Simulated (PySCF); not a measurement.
# C3H7N (Azetidine): the cost of one run

The runs use PySCF 2.14.0, with density-fitted response routines of our own; the level of theory stands in each step. All values are computed, except where a source is named. Atoms count from 0, in the outputs and in this text.

## (1) Starting geometry

11 atoms, charge 0, multiplicity 1; geometry from: MMFF94s. The atoms were then displaced at random by about 0.03 Å, so the start is not that level's minimum.

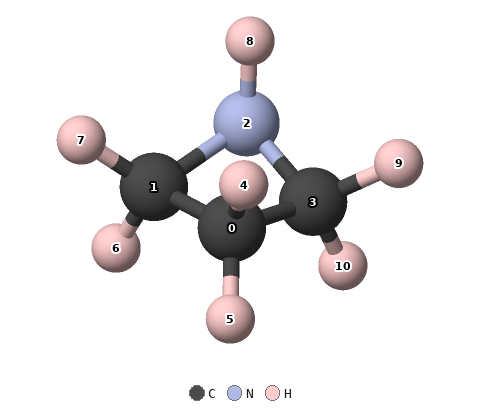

The starting geometry (carbon dark grey, nitrogen light blue, hydrogen pink), atoms numbered.

## (2) Relaxing the molecule at PBE0-D3(BJ)/def2-SVP

What the job is given:

```
{"job": {"xc": "PBE0", "basis": "def2-SVP", "d3": "d3bj", "grid": 1, "shake": 0.03, "kind": "geom"}, "charge": 0, "multiplicity": 1}
C      0.001350     0.802030    -0.210660
C      1.036730    -0.181650    -0.084890
N      0.002850    -1.076890     0.533090
C     -0.908900    -0.319070    -0.156870
H     -0.148890     1.546540     0.594690
H     -0.084400     1.461760    -1.162930
H      1.471120    -0.557640    -1.028200
H      1.941440     0.133650     0.543910
H      0.016210    -0.944130     1.631030
H     -1.931420    -0.182110     0.463480
H     -1.298040    -0.768000    -1.091760
```

Launch:

```console
OMP_NUM_THREADS=1 python probes_run.py task.json out
```

The driver reads the jobs from task.json and runs them one after another.

Q: Estimate the wall time and peak memory of this first job on 1 thread of Arm Neoverse V1, shared host.

About 43 s, with a peak of 0.38 GiB.
